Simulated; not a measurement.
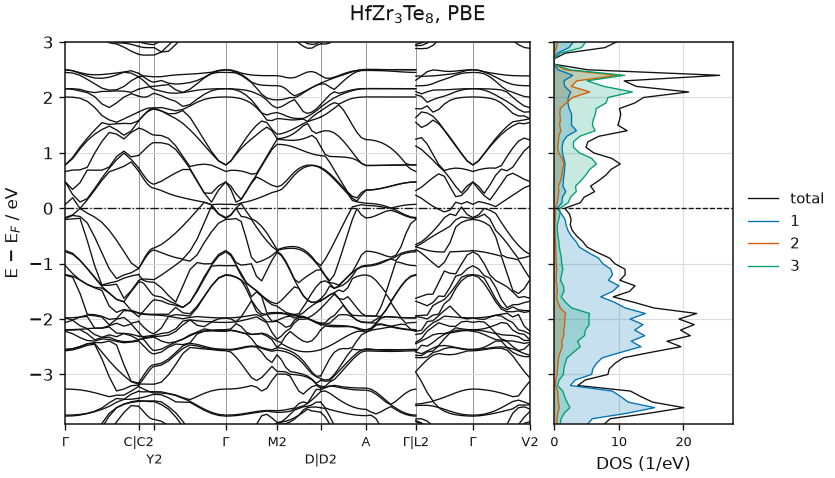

Band structure and density of states. Energies are counted from the Fermi level. The partial curves are projected on Löwdin-orthogonalised atomic shells.

Calculation on HfZr₃Te₈, space group C2/m, 12 atoms in the cell; a = 7.94 Å, b = 7.94 Å, c = 9.88 Å, α = 127.08°, β = 127.08°, γ = 60.00°.

DFT PBE, scalar-relativistic, plane waves, PAW, no spin polarisation, 6×6×6 k mesh, Gaussian smearing of 0.1 eV.

### Assign each number in the legend. The candidates: Hf 5d, Te 5p, Zr 4d.

1 is Te 5p; 2 is Hf 5d; 3 is Zr 4d.

### Is there a gap at the Fermi level?

A metal: bands cross the Fermi level along this path.

The structure is an invented one, so it need not be a known or stable phase. Spin-orbit coupling is left out, which matters for Hf.

The PBE single point behind this (12 atoms in its input) took 2.7 min on 4 threads of Intel Xeon Platinum 8488C (Sapphire Rapids), with a peak memory of 4.6 GiB. The host was shared, so the time is rough. The program was a development build.
